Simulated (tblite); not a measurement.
Polarizability calculation, with input and output: C2H6F2OSi

- system: C2H6F2OSi
- method: GFN1-xTB, R-SCC, GBe solvent (tblite 0.8.0)

The geometry: force field.

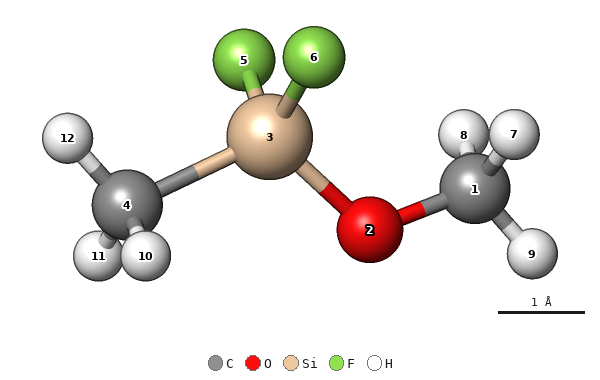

**Figure 1.** The structure (ball-and-stick view, seen at a tilt; atoms are numbered from 1 in the order of the input). Bond lengths as drawn: C–H 1.03 to 1.14 Å, C–O 1.40 Å, C–Si 1.91 Å, F–Si 1.58 to 1.61 Å and O–Si 1.66 Å.

Input (run.py)
```python
# GFN1-xTB finite-field polarizability
import json
import numpy as np
from tblite.interface import Calculator
from tblite.library import ffi
from rdkit import Chem

mol = Chem.MolFromMolFile("molecule.sdf", removeHs=False, sanitize=False)
symbols = [a.GetSymbol() for a in mol.GetAtoms()]
numbers = np.array([a.GetAtomicNum() for a in mol.GetAtoms()])
positions = mol.GetConformer().GetPositions() / 0.52917721

def dipole(field):
    calculator = Calculator("GFN1-xTB", numbers, positions, charge=0, uhf=0)
    calculator.set("verbosity", 0)
    calculator.set("guess", 0)  # sad
    calculator.set("accuracy", 0.01)
    calculator.set("mixer-damping", 0.05)
    calculator.set("temperature", 5000 * 3.166811563e-6)  # kelvin to hartree
    calculator.add("gbe-solvation", 8.93, "p16")
    calculator.add("electric-field", ffi.new("double[3]", list(field)))
    return calculator.singlepoint()

F = 0.0005  # field step, atomic units
wfn = dipole([0.0, 0.0, 0.0])
alpha = np.array([(dipole(F * v).get('dipole') - dipole(-F * v).get('dipole')) / (2 * F) for v in np.eye(3)])
print(f"E = {wfn.get('energy'):.8f} Eh")
print("polarizability tensor (bohr^3)")
for row in alpha:
    print("".join(f"{v:12.4f}" for v in row))
w = np.linalg.eigvalsh((alpha + alpha.T) / 2)
print("principal values", np.round(w, 3), " isotropic %.3f" % w.mean())
out = {k: np.asarray(wfn.get(k)).tolist() for k in ("energy", "gradient", "charges", "dipole", "orbital-energies", "orbital-occupations")}
out.update(symbols=symbols, positions=(positions * 0.529177210903).tolist(), alpha=alpha.tolist())
json.dump(out, open("results.json", "w"))
```

File molecule.sdf
```

     RDKit          3D

 12 11  0  0  0  0  0  0  0  0999 V2000
   -1.2645   -1.5362    0.8543 C   0  0  0  0  0  0  0  0  0  0  0  0
   -0.3215   -1.0373   -0.0592 O   0  0  0  0  0  0  0  0  0  0  0  0
    0.1116    0.5613    0.0331 Si  0  0  0  0  0  4  0  0  0  0  0  0
    1.5131    1.0610   -1.1679 C   0  0  0  0  0  0  0  0  0  0  0  0
    0.6938    0.8088    1.5137 F   0  0  0  0  0  0  0  0  0  0  0  0
   -1.1580    1.4812   -0.1840 F   0  0  0  0  0  0  0  0  0  0  0  0
   -2.2315   -0.9528    0.7033 H   0  0  0  0  0  0  0  0  0  0  0  0
   -0.9420   -1.3866    1.8767 H   0  0  0  0  0  0  0  0  0  0  0  0
   -1.4913   -2.5340    0.6798 H   0  0  0  0  0  0  0  0  0  0  0  0
    1.0995    0.9036   -2.1698 H   0  0  0  0  0  0  0  0  0  0  0  0
    2.3418    0.4621   -1.0096 H   0  0  0  0  0  0  0  0  0  0  0  0
    1.7259    2.1136   -1.0364 H   0  0  0  0  0  0  0  0  0  0  0  0
  2  1  1  0
  3  2  1  0
  4  3  1  0
  5  3  1  0
  6  3  1  0
  7  1  1  0
  8  1  1  0
  9  1  1  0
 10  4  1  0
 11  4  1  0
 12  4  1  0
M  END
$$$$
```

Hardware: 1 thread of Arm Neoverse V1, 24 GiB of memory available, shared host.

Launch command:
```bash
python run.py
```

The program's output
```
E = -24.50442370 Eh
polarizability tensor (bohr^3)
     29.8441      4.1210     -2.6163
      4.1211     29.2116     -3.1115
     -2.6163     -3.1113     27.1565
principal values [24.846 25.771 35.595]  isotropic 28.737
```

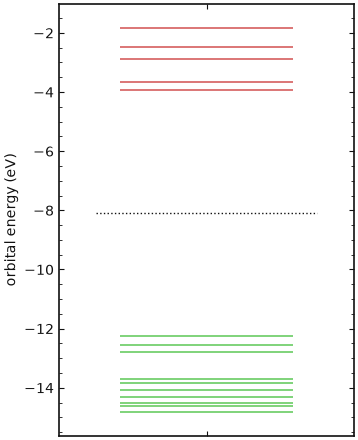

**Figure 2.** Orbital energies near the frontier; the dotted line parts filled from empty levels, and levels within 0.02 eV of each other stand side by side. Highest filled −12.24 eV, lowest empty −3.91 eV, 8.33 eV apart.

Results in brief

| quantity | value |
| --- | --- |
| outcome | converged |
| total energy | −24.504424 hartree |
| basis functions | 41 |
| largest force | 2.859 eV/Å |
| HOMO | −12.24 eV |
| LUMO | −3.91 eV |
| dipole moment | 0.83 D |
| peak memory | 0.11 GiB |

Notes

Settings chosen away from the usual ones: damping; epsilon; etemp; guess; kernel; solvent_model. These settings are looser than, or depart from, a standard set-up, so the numbers are not reference values for this system.

The tblite run behind this (12 atoms in its input) took 0.26 s (wall time) on one thread of Arm Neoverse V1. The machine was shared, so the time is rough.
